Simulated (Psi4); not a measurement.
Run report: CaO, excited-state calculation

The run: excited-state calculation of CaO (Calcium monoxide). Method and program: TDDFT (wB97X)/6-31G*, RKS (Psi4 1.11).

The geometry comes from this level: GFN2-xTB.

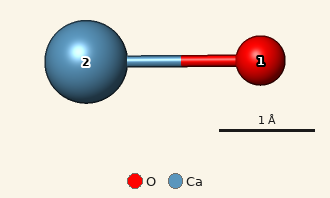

*The structure as given in the input (ball-and-stick view, seen on its broad side; atoms are numbered from 1 in the order of the input). Sticks mark near contacts.*

Bond lengths as drawn: Ca–O 1.85 Å.

**Input (job.inp)**
```python
memory 1600 MB

molecule {
  0 1
  O      0.000000     0.000000     0.000000
  Ca     0.000000     0.000000     1.845680
  symmetry c1
}

set globals {
  basis 6-31G*
  puream true
  scf_type pk
  dft_radial_points 99
  dft_spherical_points 590
  save_jk true
}

from psi4.driver.procrouting.response.scf_response import tdscf_excitations
e, wfn = energy("wb97x", return_wfn=True)
states = tdscf_excitations(wfn, states=2, tda=False)
```

Run on 1 thread of Intel Xeon @ 2.90GHz (Ice Lake), 16 GiB of memory available, shared host.

Command:
```bash
psi4 job.inp job.out -n 1
```

**What the program printed**
```
Psi4 1.11 release

   => Loading Basis Set <=

    Name: 6-31G*
    Role: ORBITAL
    Keyword: BASIS

         ---------------------------------------------------------
                                   SCF
                              RKS Reference
                        1 Threads,   1525 MiB Core
         ---------------------------------------------------------

  ==> Geometry <==

    Molecular point group: c1
    Full point group: C_inf_v

    Geometry (in Angstrom), charge = 0, multiplicity = 1:

       Center              X                  Y                   Z               Mass
    ------------   -----------------  -----------------  -----------------  -----------------
         O            0.000000000000     0.000000000000    -1.318110127818    15.994914619570
         CA           0.000000000000     0.000000000000     0.527569872182    39.962590863000

  Running in c1 symmetry.

  Rotational constants: A = ************  B =      0.43322  C =      0.43322 [cm^-1]
  Rotational constants: A = ************  B =  12987.54813  C =  12987.54813 [MHz]
  Nuclear repulsion =   45.873799199861296

  Charge       = 0
  Multiplicity = 1
  Electrons    = 28
  Nalpha       = 14
  Nbeta        = 14

  ==> Algorithm <==

  SCF Algorithm Type is PK.
  DIIS enabled.
  MOM disabled.
  Fractional occupation disabled.
  Guess Type is SAD.
  Energy threshold   = 1.00e-06
  Density threshold  = 1.00e-06
  Integral threshold = 1.00e-12

  ==> Primary Basis <==

  Basis Set: 6-31G*
    Blend: 6-31G*
    Number of shells: 16
    Number of basis functions: 36
    Number of Cartesian functions: 38
    Spherical Harmonics?: true
    Max angular momentum: 2

  ==> DFT Potential <==

   => LibXC <=

    Version 7.1.2

   => Composite Functional: WB97X <=

    wB97X Hyb-GGA Exchange-Correlation Functional

    Deriv               =              1
    GGA                 =           TRUE
    Meta                =          FALSE

    Exchange Hybrid     =           TRUE
    MP2 Hybrid          =          FALSE

   => Exchange-Correlation Functionals <=

    1.0000   wB97X range-separated functional

   => Exact (HF) Exchange <=

    0.8423            HF,LR [omega = 0.3000]
    0.1577               HF

   => LibXC Density Thresholds  <==

    XC_HYB_GGA_XC_WB97X:  1.00E-14

   => Molecular Quadrature <=

    Radial Scheme          =       TREUTLER
    Pruning Scheme         =           NONE
    Nuclear Scheme         =       TREUTLER

    Blocking Scheme        =         OCTREE
    BS radius alpha        =              1
    Pruning alpha          =              1
    Radial Points          =             99
    Spherical Points       =            590
    Total Points           =         111449
    Total Blocks           =            940
    Max Points             =            256
    Max Functions          =             36
    Weights Tolerance      =       1.00E-15

  ==> Integral Setup <==

  Using in-core PK algorithm.
   Calculation information:
      Number of atoms:                   2
      Number of AO shells:              16
      Number of primitives:             54
      Number of atomic orbitals:        38
      Number of basis functions:        36

      Integral cutoff                 1.00e-12
      Number of threads:                 1

  Performing in-core PK
  Using 666333 doubles for integral storage.
  We computed 8960 shell quartets total.
  Whereas there are 9316 unique shell quartets.

  Computing range-separated integrals for PK
  We computed 8960 wK shell quartets total.
  Whereas there are 9316 wK unique shell quartets.

  ==> DiskJK: Disk-Based J/K Matrices <==

    J tasked:                  Yes
    K tasked:                  Yes
    wK tasked:                 Yes
    Omega:               3.000E-01
    Memory [MiB]:             1044
    Schwarz Cutoff:          1E-12

  Cached 100.0% of DFT collocation blocks in 0.097 [GiB].

  Minimum eigenvalue in the overlap matrix is 3.9135866508E-02.
  Reciprocal condition number of the overlap matrix is 1.3941583283E-02.
    Using symmetric orthogonalization.

  ==> Pre-Iterations <==

  SCF Guess: Superposition of Atomic Densities via on-the-fly atomic UHF (no occupation information).

   -------------------------
    Irrep   Nso     Nmo
   -------------------------
     A         36      36
   -------------------------
    Total      36      36
   -------------------------

  ==> Iterations <==

                        Total Energy        Delta E     RMS |[F,P]|

   @RKS iter SAD:  -751.72667607468406   -7.51727e+02   0.00000e+00
   @RKS iter   1:  -752.03952961444691   -3.12854e-01   2.96919e-02 ADIIS/DIIS
   @RKS iter   2:  -745.17841159732643    6.86112e+00   5.23515e-02 ADIIS/DIIS
   @RKS iter   3:  -752.50598547943821   -7.32757e+00   7.85418e-03 ADIIS/DIIS
   @RKS iter   4:  -752.59464010557099   -8.86546e-02   2.41033e-03 ADIIS/DIIS
   @RKS iter   5:  -752.59408459051429    5.55515e-04   3.62155e-03 ADIIS/DIIS
   @RKS iter   6:  -752.59681669744725   -2.73211e-03   3.01107e-03 ADIIS/DIIS
   @RKS iter   7:  -752.60312839090318   -6.31169e-03   2.23848e-04 ADIIS/DIIS
   @RKS iter   8:  -752.60316279843721   -3.44075e-05   4.28006e-05 DIIS
   @RKS iter   9:  -752.60317965131787   -1.68529e-05   1.85430e-05 DIIS
   @RKS iter  10:  -752.60318040143522   -7.50117e-07   7.25290e-06 DIIS
   @RKS iter  11:  -752.60318047393207   -7.24968e-08   1.53328e-06 DIIS
   @RKS iter  12:  -752.60318048036402   -6.43195e-09   1.09770e-06 DIIS
   @RKS iter  13:  -752.60318048203749   -1.67347e-09   2.54760e-07 DIIS
  Energy and wave function converged.

  ==> Post-Iterations <==

   Electrons on quadrature grid:
      Ntotal   =   27.9999999338 ; deviation = -6.623e-08

    Orbital Energies [Eh]
    ---------------------

    Doubly Occupied:

       1A   -145.288018     2A    -19.050452     3A    -15.501273
       4A    -12.632456     5A    -12.632456     6A    -12.631884
       7A     -1.931023     8A     -1.206747     9A     -1.196945
      10A     -1.196945    11A     -0.833378    12A     -0.267417
      13A     -0.267417    14A     -0.236900

    Virtual:

      15A     -0.036490    16A      0.038673    17A      0.038673
      18A      0.083439    19A      0.127011    20A      0.190631
      21A      0.190631    22A      0.217758    23A      0.295384
      24A      0.295384    25A      0.373713    26A      0.373713
      27A      0.485544    28A      1.226886    29A      1.229167
      30A      1.229167    31A      1.668213    32A      2.066803
      33A      2.073591    34A      2.073594    35A      2.113190
      36A      2.113190

    Final Occupation by Irrep:
              A
    DOCC [    14 ]
    NA   [    14 ]
    NB   [    14 ]

  @RKS Final Energy:  -752.60318048203749

   => Energetics <=

    Nuclear Repulsion Energy =             45.8737991998612955
    One-Electron Energy =               -1123.9920401070676235
    Two-Electron Energy =                 359.6053995113801989
    DFT Exchange-Correlation Energy =     -34.0903390862113085
    Empirical Dispersion Energy =           0.0000000000000000
    VV10 Nonlocal Energy =                  0.0000000000000000
    Total Energy =                       -752.6031804820374873

Computation Completed

Properties will be evaluated at   0.000000,   0.000000,   0.000000 [a0]

Properties computed using the SCF density matrix

 Multipole Moments:

 ------------------------------------------------------------------------------------
     Multipole            Electronic (a.u.)      Nuclear  (a.u.)        Total (a.u.)
 ------------------------------------------------------------------------------------

 L = 1.  Multiply by 2.5417464519 to convert [e a0] to [Debye]
 Dipole X            :          0.0000039            0.0000000            0.0000039
 Dipole Y            :         -0.0000942            0.0000000           -0.0000942
 Dipole Z            :          2.8668124            0.0123143            2.8791267
 Magnitude           :                                                    2.8791267

 ------------------------------------------------------------------------------------

	total time  =          3 seconds =       0.05 minutes

******************************************************************************************
**********                               WARNING                                **********
**********       The names of excited state variables changed between 1.5       **********
**********     and 1.6. For a quick solution, remove the symmetry specifier     **********
**********   from the variable name. For full details, see 'Notes on Psivars'   **********
**********                        in the documentation.                         **********
******************************************************************************************

         ---------------------------------------------------------
                         TDSCF excitation energies
         ---------------------------------------------------------

  ==> Options <==

     Residual threshold  : 1.0000e-04
     Initial guess       : denominators
     Reference           : RHF
     Solver type         : RPA (Hamiltonian)

  ==> Requested Excitations <==

      2 singlet states with A symmetry

  ==> Seeking the lowest 2 singlet states with A symmetry

                        Generalized Hamiltonian Solver

  ==> Options <==

    Max number of iterations        = 60
    Eigenvector tolerance           = 1.0000e-04
    Max number of expansion vectors = 400

  => Iterations <=
                              Max[D[value]]     Max[|R|]   # vectors
  HamiltonianSolver iter   1:   4.93794e-02  1.11686e-01      8
  HamiltonianSolver iter   2:   1.22319e-02  2.11134e-02     12
  HamiltonianSolver iter   3:   2.18943e-04  4.46021e-03     16
  HamiltonianSolver iter   4:   8.06328e-06  7.48703e-04     20
  HamiltonianSolver iter   5:   2.43249e-07  1.27313e-04     24
  HamiltonianSolver iter   6:   2.50749e-09  1.59949e-05     28      Converged

******************************************************************************************
**********                               WARNING                                **********
**********  Length-gauge rotatory strengths are **NOT** gauge-origin invariant  **********
******************************************************************************************

                                    Excitation Energy         Total Energy        Oscillator Strength             Rotatory Strength
     #   Sym: GS->ES (Trans)        au              eV              au          au (length)    au (velocity)    au (length)    au (velocity)
    ---- -------------------- --------------- --------------- --------------- --------------- --------------- --------------- ---------------
     1        A->A (1 A)       0.03692         1.00465        -752.56626       0.0071          0.0014          0.0000          0.0000
     2        A->A (1 A)       0.03692         1.00465        -752.56626       0.0071          0.0014         -0.0000         -0.0000

Contributing excitations and de-excitations
Only contributions with abs(coeff) > 1.00e-01 will be printed:

Excited State    1 (1 A):   0.03692 au   1234.10 nm f = 0.0071
  Sums of squares: Xssq =  1.019980e+00; Yssq =  1.997985e-02; Xssq - Yssq =  1.000000e+00
     13a  ->  15a     0.979059 (95.856%)
     13a  ->  18a     0.177766 ( 3.160%)
     13a  ->  19a    -0.144838 ( 2.098%)
     13a  <-  15a    -0.117704 ( 1.385%)

Excited State    2 (1 A):   0.03692 au   1234.10 nm f = 0.0071
  Sums of squares: Xssq =  1.019980e+00; Yssq =  1.997985e-02; Xssq - Yssq =  1.000000e+00
     12a  ->  15a    -0.979059 (95.856%)
     12a  ->  18a    -0.177766 ( 3.160%)
     12a  ->  19a     0.144838 ( 2.098%)
     12a  <-  15a     0.117704 ( 1.385%)

******************************************************************************************
**********                               WARNING                                **********
**********       The names of excited state variables changed between 1.5       **********
**********     and 1.6. For a quick solution, remove the symmetry specifier     **********
**********   from the variable name. For full details, see 'Notes on Psivars'   **********
**********                        in the documentation.                         **********
******************************************************************************************

    Psi4 run time: 0:00:06.18
```

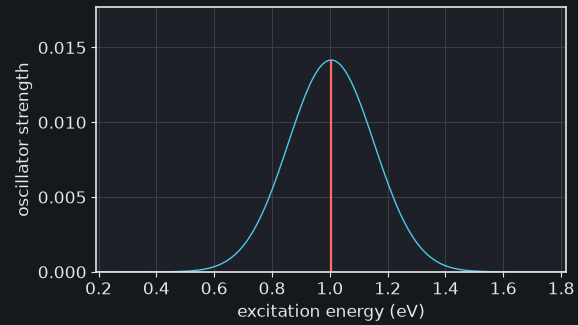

*Computed excitations as sticks (degenerate states added up, dark ones marked on the axis), with a Gaussian envelope of 0.35 eV full width at half maximum, scaled to the tallest.*

Of the 2 states the lowest lies at 1.00 eV (f = 0.007); the strongest line is at 1.00 eV, or 1234 nm (f = 0.014, summed over 2 states that lie within 0.004 eV).

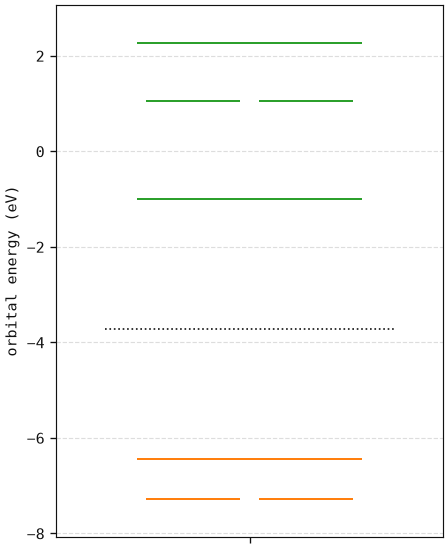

*Orbital energies near the frontier; the dotted line parts filled from empty levels, and levels within 0.02 eV of each other stand side by side.*

Highest filled −6.45 eV, lowest empty −0.99 eV, 5.46 eV apart.

**Key numbers**

```json
{"quantity": "outcome", "value": "converged"}
{"quantity": "total energy", "value": "−752.603180 hartree"}
{"quantity": "basis functions", "value": "36"}
{"quantity": "HOMO", "value": "−6.45 eV"}
{"quantity": "LUMO", "value": "−0.99 eV"}
{"quantity": "dipole moment", "value": "7.32 D"}
{"quantity": "lowest excitation", "value": "1.00 eV"}
{"quantity": "wall time", "value": "7.5 s"}
{"quantity": "peak memory", "value": "0.32 GiB"}
```
